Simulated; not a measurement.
# Bi3Br: a trial structure relaxed

Where does Bi3Br go from the start given, Cu3Au (L1_2) type (Pm-3m, No. 221)?

Computed with an electronic-structure code (DFT PBE, scalar-relativistic, plane waves, PAW, unless a step's input says otherwise).

## (1) Starting point

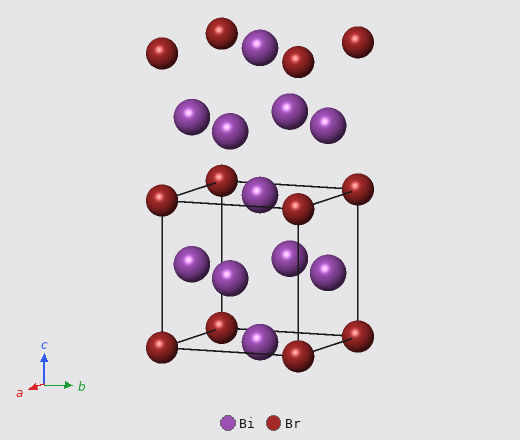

The starting structure, seen slightly off an axis (bismuth purple, bromine red). 1×1×2 cells are drawn. Atoms on the faces are drawn again on the opposite ones.

Structure file:

```cif
data_structure
_symmetry_space_group_name_H-M 'P 1'
_symmetry_Int_Tables_number 1
_cell_length_a 4.9211
_cell_length_b 4.9211
_cell_length_c 4.9211
_cell_angle_alpha 90.000
_cell_angle_beta 90.000
_cell_angle_gamma 90.000
_cell_volume 119.18
loop_
_atom_site_label
_atom_site_type_symbol
_atom_site_fract_x
_atom_site_fract_y
_atom_site_fract_z
_atom_site_occupancy
Bi1 Bi 0.00000 0.50000 0.50000 1
Bi2 Bi 0.50000 0.00000 0.50000 1
Bi3 Bi 0.50000 0.50000 0.00000 1
Br1 Br 0.00000 0.00000 0.00000 1
```

## (2) A first look at the start

input.yaml reads:

```yaml
crystal:
  lattice:
    - [4.9211234224, 0.0, 0.0]
    - [0.0, 4.9211234224, 0.0]
    - [0.0, 0.0, 4.9211234224]
  atoms:
    - { symbol: Bi, position: [0.0, 0.5, 0.5] }
    - { symbol: Bi, position: [0.5, 0.0, 0.5] }
    - { symbol: Bi, position: [0.5, 0.5, 0.0] }
    - { symbol: Br, position: [0.0, 0.0, 0.0] }
basis:
  ecutwfc: 420
kpoints:
  mp_grid: { grid: [4, 4, 4] }
hamiltonian:
  xc: pbe
scf:
  occupations: { method: gaussian, width: 0.1 }
  lower_state_search: "off"
output:
  forces: true
  stress: true
  eigenvalues: true
```

Launch:

```console
> dft run input.yaml --threads 1 --pin off --max-ram 2560MiB --backend cpu --events-out ev --progress --plain --runs-dir out
```

Output, cut to the lines that bear on the results:

```text
[...]
SCF converged after 7 iterations
Free energy (F): -39971.810284 eV
[...]
E sigma→0 (E₀):  -39971.777617 eV
Entropy (-TS):   -0.065333 eV (-16.333 meV/atom)
Fermi energy:    10.321802 eV
[...]
--- Forces (eV/Å), atoms counted from 1 ---
  atom   1  Bi     0.00000000     0.00000000     0.00000000
  atom   2  Bi     0.00000000    -0.00000000    -0.00000000
  atom   3  Bi     0.00000000     0.00000000     0.00000000
  atom   4  Br    -0.00000000     0.00000000    -0.00000000
[...]
--- Stress (GPa, compression-positive) ---
        2.117398      -0.000000       0.000000
       -0.000000       2.117398       0.000000
        0.000000       0.000000       2.117398
  P = ⅓ Tr σ = 2.1174 GPa (21.174 kbar)
--- Band table (eV; the first three rows and the last of 10) ---
[...]
```

Run time: 1.8 s. Hardware: 1 thread of Intel Xeon Platinum 8488C (Sapphire Rapids), shared host; peak memory 0.42 GiB.

From the probe: pressure 2.1 GPa, largest force 0.00 eV/Å, gap on this mesh none (metal). The gap decides the next run's mesh: 10×10×10 points.

## (3) Relaxing cell and atoms

input.yaml, as its differences from that of step 2:

```diff
@@ -13,3 +13,3 @@
 kpoints:
-  mp_grid: { grid: [4, 4, 4] }
+  mp_grid: { grid: [10, 10, 10] }
 hamiltonian:
@@ -18,3 +18,2 @@
   occupations: { method: gaussian, width: 0.1 }
-  lower_state_search: "off"
 output:
@@ -23 +22,6 @@
   eigenvalues: true
+relax:
+  adjacent_minimum: "off"
+  f_tol: 0.01
+  max_steps: 80
+  cell: { stress_tol: 0.05 }
```

Launch:

```console
> dft run input.yaml --threads 1 --pin off --max-ram 2560MiB --backend cpu --events-out ev --progress --plain --runs-dir out
```

Output:

```text
Warning: RAYON_NUM_THREADS=1 ignored (pool sized by the plan → 1); use --threads N
Engine: dft, x86_64-unknown-linux-gnu
Pseudopotentials: kind: paw
Pseudopotential: Bi, paw, valence charge 15, recommended cutoff 420 eV (normal), Bi.paw
Pseudopotential: Br, paw, valence charge 7, recommended cutoff 420 eV (normal), Br.paw
Functional definition: PBE
  parameter kappa = 0.804
  parameter beta = 0.06672455060314922
  exchange = pbe_x(kappa = kappa, mu = beta*pi^2/3)
  correlation = pbe_c(beta = beta)
Crystal: 4 atoms, lattice volume = 119.177 Å³
Basis set: ecut = 420 eV, 2325 PW (Γ), exchange–correlation on 72×72×72 points (8 copies of the dense FFT grid, shifted against one another)
Bands: 32, of which v1, the nominal top of the filled ones, is band 26 counted from 1 (25 counted from 0)
Symmetry: 48 space group operations
Space group: Pm-3m (ITA 221), of the structure as read, at distance tolerance 4.9e-5 Å
k-points: 56 of 1000
Non-local potential: Bi, projectors of the file, l = 0: 2, l = 1: 2, l = 2: 2, l = 3: 2
Non-local potential: Br, projectors of the file, l = 0: 2, l = 1: 2, l = 2: 2
PAW form: soft (Blöchl's): semilocal exchange-correlation on the pseudo side does not see the compensation charge
PAW one-centre angular grid: Bi, 590 points (default); XC on 64 Gauss nodes
PAW one-centre angular grid: Br, 110 points (default); XC on 64 Gauss nodes
Initial density: superposition of atomic densities (neutral atoms: chi_scale 0, normalization atom), corrected by the library's trained network
Initial wavefunctions: pseudopotential atomic-orbital guess
Functional: x = pbe(κ = 0.804, μ = 0.2195149727645171), c = pbe(β = 0.06672455060314922)
SCF iter   1: F=—  HF=-39972.076514 eV  |F-HF|=—  |Δ(HF+E_count)|=         —  Δρ=7.71e-3  dr2=2.39e-1  ethr=1.77e-3  ⟨swp⟩=7.5  Hψ=8275  notcnv=0
preconditioner: auto → Kerker (q_TF=auto, 2.376 Å⁻¹)  [metal: Δε(μ)=0.013 eV  Ē_g=18.418 eV  σ=0.100 eV  W_gap=0.07  n_scr=26 (ndim 8)  ℏωp=24.5 eV  f_vac=0.000  D(μ)=4.02/eV (n_scr^D=26)]
SCF iter   2: F=—  HF=-39972.032489 eV  |F-HF|=—  |Δ(HF+E_count)|=   4.40e-2  Δρ=2.67e-3  dr2=3.72e-2  ethr=4.59e-4  ⟨swp⟩=1.1  Hψ=2244  notcnv=0  defer=4
SCF iter   3: F=—  HF=-39972.025654 eV  |F-HF|=—  |Δ(HF+E_count)|=   6.83e-3  Δρ=1.22e-3  dr2=2.58e-3  ethr=7.14e-5  ⟨swp⟩=2.0  Hψ=1994  notcnv=0  defer=4
SCF iter   4: F=—  HF=-39972.025245 eV  |F-HF|=—  |Δ(HF+E_count)|=   4.09e-4  Δρ=3.36e-4  dr2=3.45e-4  ethr=4.97e-6  ⟨swp⟩=2.0  Hψ=2334  notcnv=0  defer=4
SCF iter   5: F=—  HF=-39972.025198 eV  |F-HF|=—  |Δ(HF+E_count)|=   4.71e-5  Δρ=1.00e-4  dr2=1.09e-5  ethr=6.64e-7  ⟨swp⟩=2.4  Hψ=2713  notcnv=0  defer=4
SCF iter   6: F=—  HF=-39972.025185 eV  |F-HF|=—  |Δ(HF+E_count)|=   1.26e-5  Δρ=2.61e-5  dr2=1.33e-6  ethr=2.09e-8  ⟨swp⟩=2.2  Hψ=2572  notcnv=0  defer=4
SCF iter   7: F=-39972.025185 eV  HF=-39972.025185 eV  |F-HF|=1.26e-8  |Δ(HF+E_count)|=   1.96e-7  Δρ=5.58e-6  dr2=6.39e-8  ethr=1.92e-10  ⟨swp⟩=9.9  Hψ=10360  notcnv=0
SCF 1 converged in 7 iterations: F = -39972.025185 eV  dr2 = 6.39e-8
relax step   1: F+E_penalty+E_count = -39972.02518532 eV  Δ(F+E_penalty+E_count) = +0.000e0 eV  max|allowed force component| = 9.788e-29 eV/Å  Δτ_max = 0.0000 Å  P = +1.380 GPa  Ω = 119.177 Å³  (7 SCF iters, dr2 threshold 1.00e-7 eV, accepted)
Crystal: 4 atoms, lattice volume = 123.585 Å³
Basis set: ecut = 420 eV, 2469 PW (Γ), exchange–correlation on 72×72×72 points (8 copies of the dense FFT grid, shifted against one another)
Initial density: handed on by an earlier stage of this run
Initial wavefunctions: those handed on with the density
iter 1 solved again at ethr=3.15e-5 eV; its pass at ethr=3.10e-3 eV (dr2=1.64e-2 eV) is discarded
SCF iter   1: F=—  HF=-39972.041922 eV  |F-HF|=—  |Δ(HF+E_count)|=         —  Δρ=1.82e-3  dr2=1.58e-2  ethr=3.15e-5  ⟨swp⟩=2.0  Hψ=9692  notcnv=0
preconditioner: auto → Kerker (q_TF=auto, 2.362 Å⁻¹)  [metal: Δε(μ)=0.013 eV  Ē_g=18.303 eV  σ=0.100 eV  W_gap=0.08  n_scr=26 (ndim 8)  ℏωp=24.1 eV  f_vac=0.000  D(μ)=5.39/eV (n_scr^D=32)]
SCF iter   2: F=—  HF=-39972.039339 eV  |F-HF|=—  |Δ(HF+E_count)|=   2.58e-3  Δρ=6.77e-4  dr2=2.48e-3  ethr=3.05e-5  ⟨swp⟩=1.2  Hψ=1801  notcnv=0
SCF iter   3: F=—  HF=-39972.038869 eV  |F-HF|=—  |Δ(HF+E_count)|=   4.70e-4  Δρ=3.34e-4  dr2=2.91e-4  ethr=4.76e-6  ⟨swp⟩=1.7  Hψ=1891  notcnv=0
SCF iter   4: F=—  HF=-39972.038759 eV  |F-HF|=—  |Δ(HF+E_count)|=   1.10e-4  Δρ=6.06e-5  dr2=5.71e-6  ethr=5.59e-7  ⟨swp⟩=2.0  Hψ=2406  notcnv=0
SCF iter   5: F=-39972.038761 eV  HF=-39972.038761 eV  |F-HF|=1.68e-9  |Δ(HF+E_count)|=   2.17e-6  Δρ=1.37e-5  dr2=3.45e-7  ethr=7.69e-10  ⟨swp⟩=5.9  Hψ=9590  notcnv=0
SCF 2 converged in 5 iterations: F = -39972.038761 eV  dr2 = 3.45e-7
relax step   2: F+E_penalty+E_count = -39972.03876130 eV  Δ(F+E_penalty+E_count) = -1.358e-2 eV  max|allowed force component| = 5.884e-29 eV/Å  Δτ_max = 0.0000 Å  P = -0.277 GPa  Ω = 123.585 Å³  energy of the carried Pulay correction = -8.203e-4 eV  (5 SCF iters, dr2 threshold 4.00e-7 eV, accepted)
Crystal: 4 atoms, lattice volume = 122.825 Å³
Basis set: ecut = 420 eV, 2373 PW (Γ), exchange–correlation on 72×72×72 points (8 copies of the dense FFT grid, shifted against one another)
iter 1 solved again at ethr=1.09e-6 eV; its pass at ethr=3.10e-3 eV (dr2=5.67e-4 eV) is discarded
SCF iter   1: F=—  HF=-39972.039774 eV  |F-HF|=—  |Δ(HF+E_count)|=         —  Δρ=3.15e-4  dr2=4.65e-4  ethr=1.09e-6  ⟨swp⟩=2.6  Hψ=8763  notcnv=0
preconditioner: auto → Kerker (q_TF=auto, 2.364 Å⁻¹)  [metal: Δε(μ)=0.006 eV  Ē_g=18.333 eV  σ=0.100 eV  W_gap=0.04  n_scr=26 (ndim 8)  ℏωp=24.2 eV  f_vac=0.000  D(μ)=5.72/eV (n_scr^D=56)]
SCF iter   2: F=—  HF=-39972.039699 eV  |F-HF|=—  |Δ(HF+E_count)|=   7.59e-5  Δρ=1.13e-4  dr2=6.44e-5  ethr=8.94e-7  ⟨swp⟩=1.2  Hψ=1801  notcnv=0
SCF iter   3: F=—  HF=-39972.039599 eV  |F-HF|=—  |Δ(HF+E_count)|=   9.99e-5  Δρ=5.48e-5  dr2=8.70e-6  ethr=1.24e-7  ⟨swp⟩=1.7  Hψ=1873  notcnv=0
SCF iter   4: F=—  HF=-39972.039597 eV  |F-HF|=—  |Δ(HF+E_count)|=   2.17e-6  Δρ=1.30e-5  dr2=2.38e-7  ethr=1.67e-8  ⟨swp⟩=2.0  Hψ=2396  notcnv=0
SCF iter   5: F=-39972.039597 eV  HF=-39972.039597 eV  |F-HF|=3.59e-9  |Δ(HF+E_count)|=   4.25e-8  Δρ=2.84e-6  dr2=1.11e-8  ethr=3.70e-10  ⟨swp⟩=6.8  Hψ=7589  notcnv=0
SCF 3 converged in 5 iterations: F = -39972.039597 eV  dr2 = 1.11e-8
relax step   3: F+E_penalty+E_count = -39972.03959658 eV  Δ(F+E_penalty+E_count) = -8.353e-4 eV  max|allowed force component| = 3.608e-29 eV/Å  Δτ_max = 0.0000 Å  P = -0.015 GPa  Ω = 122.825 Å³  energy of the carried Pulay correction = -6.809e-4 eV  (5 SCF iters, dr2 threshold 1.92e-7 eV, accepted)
Initial wavefunctions: pseudopotential atomic-orbital guess (no wavefunctions were taken with the density)
iter 1 solved again at ethr=1.88e-7 eV; its pass at ethr=3.10e-3 eV (dr2=9.77e-5 eV) is discarded
SCF iter   1: F=—  HF=-39972.040046 eV  |F-HF|=—  |Δ(HF+E_count)|=         —  Δρ=1.51e-4  dr2=8.68e-7  ethr=1.88e-7  ⟨swp⟩=3.9  Hψ=14019  notcnv=0
preconditioner: auto → Kerker (q_TF=auto, 2.364 Å⁻¹)  [metal: Δε(μ)=0.014 eV  Ē_g=18.333 eV  σ=0.100 eV  W_gap=0.08  n_scr=26 (ndim 8)  ℏωp=24.2 eV  f_vac=0.000  D(μ)=5.68/eV (n_scr^D=56)]
SCF iter   2: F=—  HF=-39972.040178 eV  |F-HF|=—  |Δ(HF+E_count)|=   1.32e-4  Δρ=7.67e-5  dr2=2.18e-7  ethr=1.67e-9  ⟨swp⟩=2.2  Hψ=2560  notcnv=0
SCF iter   3: F=—  HF=-39972.040242 eV  |F-HF|=—  |Δ(HF+E_count)|=   6.44e-5  Δρ=2.35e-6  dr2=8.98e-10  ethr=4.19e-10  ⟨swp⟩=2.4  Hψ=2428  notcnv=0
SCF iter   4: F=—  HF=-39972.040242 eV  |F-HF|=—  |Δ(HF+E_count)|=   4.07e-8  Δρ=4.40e-7  dr2=1.24e-10  ethr=1.00e-12  ⟨swp⟩=9.1  Hψ=10300  notcnv=0
SCF iter   5: F=-39972.040242 eV  HF=-39972.040242 eV  |F-HF|=7.28e-12  |Δ(HF+E_count)|=  7.71e-10  Δρ=1.24e-7  dr2=2.23e-11  ethr=1.00e-12  ⟨swp⟩=5.0  Hψ=6610  notcnv=0
SCF 4 converged in 5 iterations: F = -39972.040242 eV  dr2 = 2.23e-11
relax step   4: F+E_penalty+E_count = -39972.04024218 eV  Δ(F+E_penalty+E_count) = -6.456e-4 eV  max|allowed force component| = 2.942e-29 eV/Å  Δτ_max = 0.0000 Å  P = -0.018 GPa  Ω = 122.825 Å³  stress off target by 1.80e-2 GPa  SCF on the basis re-selected at this cell (its energy is not comparable with the rows above)  (5 SCF iters)
basis re-selected at this cell: Δ(F+E_penalty+E_count) = -6.456e-4 eV, ΔP = -0.003 GPa vs the last step (what re-selecting the basis moved, of the pressure what is left beyond the Pulay correction that the steps carried, after the strain that the cell walked since its last selection, with what the two solves' SCF thresholds leave and, on support functions, any second-order correction that the steps lacked; it is no measure of the basis error at this ecutwfc). This SCF's stress stands 1.80e-2 GPa from its target on what of the cell is left free (relax.cell.stress_tol is 5.00e-2 GPa) and its largest allowed force component is 2.94e-29 eV/Å (relax.f_tol is 1.00e-2 eV/Å): within both
SCF converged after 5 iterations
Free energy (F): -39972.040242 eV
Harris-Foulkes:  -39972.040242 eV  (|F-HF|=7.28e-12)
Internal energy: -39972.011851 eV  (E = F + TS)
E sigma→0 (E₀):  -39972.026047 eV
Entropy (-TS):   -0.028391 eV (-7.098 meV/atom)
Fermi energy:    9.834395 eV
--- Per-component energies (eV) ---
  E_band       = -302.757429
  E_kinetic    = 1037.393516
  E_local      = -4636.228489  (includes V_loc(G=0)·N_el)
  E_nonlocal   = 1750.926902
  E_hartree    = 1474.866229
  E_xc         = -716.806730
  E_vxc        = -534.235751  (∫ρ·V_xc dr)
  E_paw        = -34236.229668  (= ΣΔE_a)
  E_vpaw       = -870.344529  (= ΣTr[D̂ρ^β])
  E_aug_tail   = -0.001308  (compensation charges beyond the density's cutoff)
  E_ewald      = -4645.932302
  E_smearing   = -0.028391  (= −TS)
  E_closure    = 0.000000  (closes the sum)
  Σ components = -39972.040242   (vs F -39972.040242, Δ=0.00e0)
--- Forces (eV/Å), atoms counted from 1 ---
  atom   1  Bi     0.00000000     0.00000000     0.00000000
  atom   2  Bi     0.00000000    -0.00000000    -0.00000000
  atom   3  Bi    -0.00000000     0.00000000     0.00000000
  atom   4  Br    -0.00000000     0.00000000     0.00000000
  max |Σ_I F_I| component: 7.93e-29 eV/Å
--- Stress (GPa, compression-positive) ---
       -0.018029       0.000000      -0.000000
        0.000000      -0.018029       0.000000
       -0.000000       0.000000      -0.018029
  P = ⅓ Tr σ = -0.0180 GPa (-0.180 kbar)
--- Band table (eV; the first three rows and the last of 56) ---
  k-point 0: bands = ["-13.1678", "-13.1678", "-13.1678", "-13.1349", "-13.1132", "-13.1132", "-13.0600", "-13.0600", "-13.0600", "-13.0097", "-13.0097", "-12.9984", "-12.9541", "-12.9541", "-12.9541", "-5.3192", "-2.2512", "0.5267", "0.5267", "5.3316", "5.3316", "5.3316", "8.5197", "8.5197", "8.5197", "10.8403", "10.8403", "10.8403", "13.6976", "13.9660", "13.9660", "13.9660"]
  k-point 1: bands = ["-13.1671", "-13.1630", "-13.1630", "-13.1320", "-13.1130", "-13.1107", "-13.0606", "-13.0601", "-13.0601", "-13.0122", "-13.0096", "-13.0008", "-12.9594", "-12.9594", "-12.9541", "-5.3032", "-2.2371", "0.3921", "0.5343", "5.3872", "5.3872", "5.5314", "8.4554", "8.4781", "8.4781", "10.6197", "10.7318", "10.7318", "13.4940", "13.7792", "13.7792", "13.9332"]
  k-point 2: bands = ["-13.1654", "-13.1490", "-13.1490", "-13.1239", "-13.1122", "-13.1034", "-13.0624", "-13.0603", "-13.0603", "-13.0193", "-13.0095", "-13.0076", "-12.9745", "-12.9745", "-12.9541", "-5.2602", "-2.1952", "0.0648", "0.5545", "5.5492", "5.5492", "6.0352", "8.3218", "8.3218", "8.3336", "10.1591", "10.5397", "10.5397", "12.5995", "13.3627", "13.3627", "14.4628"]
  k-point 55: bands = ["-13.1239", "-13.1239", "-13.1239", "-13.1188", "-13.1130", "-13.1130", "-13.1130", "-13.0453", "-13.0453", "-13.0207", "-13.0207", "-13.0207", "-12.9807", "-12.9807", "-12.9807", "-4.9879", "-0.5962", "-0.5962", "-0.5962", "4.6771", "4.6771", "4.6771", "4.8021", "9.9470", "9.9470", "9.9470", "13.5464", "13.5464", "13.8954", "13.8954", "13.8954", "15.7240"]
--- Relaxed structure (3 steps of the walk, 3 accepted, 1 SCFs on fresh bases) ---
  F+E_penalty+E_count = -39972.04024218 eV   max|allowed force component| = 2.942e-29 eV/Å   (the final SCF, on the basis selected at the relaxed cell)
  cell:  # Å, volume = 122.8247 Å³
    - [4.970826342499324, 1.6049416203226966e-34, 4.493836536903551e-34]
    - [2.8888949165808538e-34, 4.970826342499324, 6.419766481290785e-35]
    - [3.851859888774472e-34, 6.419766481290785e-35, 4.970826342499324]
  atoms:
    - { symbol: Bi, position: [6.114997084604375e-36, 0.5, 0.5] }
    - { symbol: Bi, position: [0.5, -1.5797075801710855e-36, 0.5] }
    - { symbol: Bi, position: [0.5, 0.5, -4.891997667699139e-36] }
    - { symbol: Br, position: [-4.606631137092142e-35, -5.605413994376023e-37, 4.891997667699148e-36] }
```

It took 38 s on 1 thread of Intel Xeon Platinum 8488C (Sapphire Rapids), shared host; peak memory 0.55 GiB.

Relaxation path:

| step | energy from step 1 (eV/cell) | largest force component (eV/Å) | pressure (GPa) | volume (Å³) |
| --- | --- | --- | --- | --- |
| 1 | 0.0000 | 0.0000 | 1.38 | 119.18 |
| 2 | -0.0136 | 0.0000 | -0.28 | 123.58 |
| 3 | -0.0144 | 0.0000 | -0.01 | 122.82 |
| 4 | -0.0151 | 0.0000 | -0.02 | 122.82 |

Step 1 is the start. Step 4 repeats the geometry before it on a plane-wave basis chosen anew for that cell, so its energy need not be comparable with the rows above.

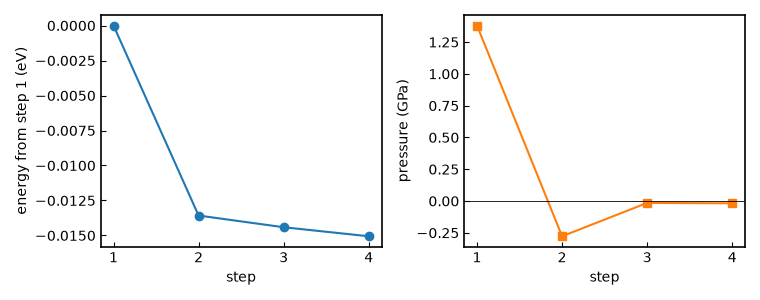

Energy and pressure along the relaxation.

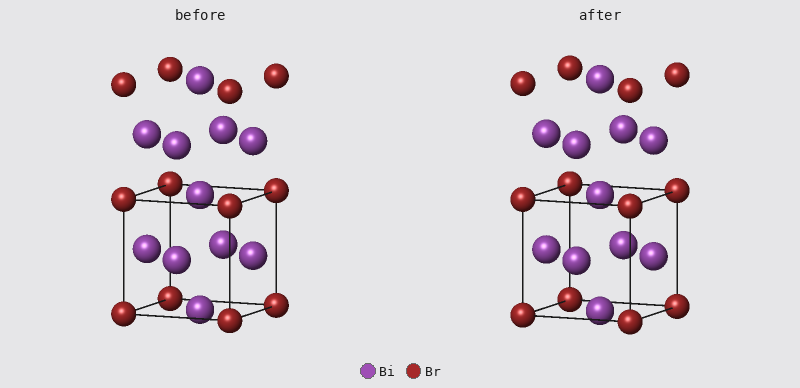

Before and after, at one scale. The change is too small to see at this scale.

|  | before | after | change |
| --- | --- | --- | --- |
| a (Å) | 4.921 | 4.971 | +1.0 % |
| b (Å) | 4.921 | 4.971 | +1.0 % |
| c (Å) | 4.921 | 4.971 | +1.0 % |
| volume (Å³/atom) | 29.79 | 30.71 | +3.1 % |
| shortest distance (Å) | 3.480 | 3.515 | +1.0 % |
| space group (0.01 Å) | Pm-3m | Pm-3m | same |

Forces and stress were held to the start's 48 operations: a distortion of lower symmetry was not tested.

## (4) Variant: mp_grid.grid [15, 15, 15], chi_scale 0.0

input.yaml reads:

```yaml
crystal:
  lattice:
    - [4.9708263425, 0.0, 0.0]
    - [0.0, 4.9708263425, 0.0]
    - [0.0, 0.0, 4.9708263425]
  atoms:
    - { symbol: Bi, position: [0.0, 0.5, 0.5] }
    - { symbol: Bi, position: [0.5, 0.0, 0.5] }
    - { symbol: Bi, position: [0.5, 0.5, 0.0] }
    - { symbol: Br, position: [0.0, 0.0, 0.0] }
basis:
  ecutwfc: 420
kpoints:
  mp_grid: { grid: [15, 15, 15] }
hamiltonian:
  xc: pbe
scf:
  occupations: { method: gaussian, width: 0.1 }
  initial_density: { chi_scale: 0.0 }
output:
  forces: true
  eigenvalues: true
  stress: true
```

Launch:

```console
> dft run input.yaml --threads 1 --pin off --max-ram 2560MiB --backend cpu --events-out ev --progress --plain --runs-dir out
```

Output, cut to the lines that bear on the results:

```text
Warning: RAYON_NUM_THREADS=1 ignored (pool sized by the plan → 1); use --threads N
[...]
[... 4 set-up lines as earlier in the session ...]
[...]
Crystal: 4 atoms, lattice volume = 122.825 Å³
Basis set: ecut = 420 eV, 2373 PW (Γ), exchange–correlation on 72×72×72 points (8 copies of the dense FFT grid, shifted against one another)
Bands: 32, of which v1, the nominal top of the filled ones, is band 26 counted from 1 (25 counted from 0)
[... 1 set-up line as earlier in the session ...]
Space group: Pm-3m (ITA 221), of the structure as read, at distance tolerance 5.0e-5 Å
k-points: 120 of 3375
[...]
SCF iter   1: F=—  HF=-39972.368665 eV  |F-HF|=—  |Δ(HF+E_count)|=         —  Δρ=1.81e-2  dr2=1.18e0  ethr=3.10e-3  ⟨swp⟩=7.4  Hψ=17584  notcnv=0
[...]
SCF iter   9: F=-39972.042641 eV  HF=-39972.042641 eV  |F-HF|=1.02e-10  |Δ(HF+E_count)|=   2.06e-7  Δρ=1.06e-6  dr2=2.12e-9  ethr=1.92e-10  ⟨swp⟩=10.1  Hψ=22119  notcnv=0
[...]
SCF converged after 9 iterations
Free energy (F): -39972.042641 eV
[...]
E sigma→0 (E₀):  -39972.027612 eV
Entropy (-TS):   -0.030058 eV (-7.515 meV/atom)
Fermi energy:    9.829454 eV
[...]
--- Forces (eV/Å), atoms counted from 1 ---
  atom   1  Bi     0.00000000     0.00000000    -0.00000000
  atom   2  Bi    -0.00000000    -0.00000000    -0.00000000
  atom   3  Bi    -0.00000000    -0.00000000    -0.00000000
  atom   4  Br    -0.00000000     0.00000000     0.00000000
[...]
--- Stress (GPa, compression-positive) ---
       -0.058701       0.000000       0.000000
        0.000000      -0.058701       0.000000
        0.000000       0.000000      -0.058701
  P = ⅓ Tr σ = -0.0587 GPa (-0.587 kbar)
--- Band table (eV; the first three rows and the last of 120) ---
[...]
```

Run time: 19 s. Hardware: 1 thread of Intel Xeon Platinum 8488C (Sapphire Rapids), shared host; peak memory 0.62 GiB.

```tsv
run	ending	energy change	pressure (GPa)	gap (eV)	force (eV/Å)	cycles	time
step 3	converged	0	0.0	0.00	0.00	-	38 s
variant	converged	-0.6 meV/atom	-0.1	0.00	0.00	9	19 s
```

Changing the k-point mesh and start moves the energy by -0.6 meV/atom. The energy is not variational in the mesh, so the sign tells nothing.

(Part 1 of 2 ends here.)
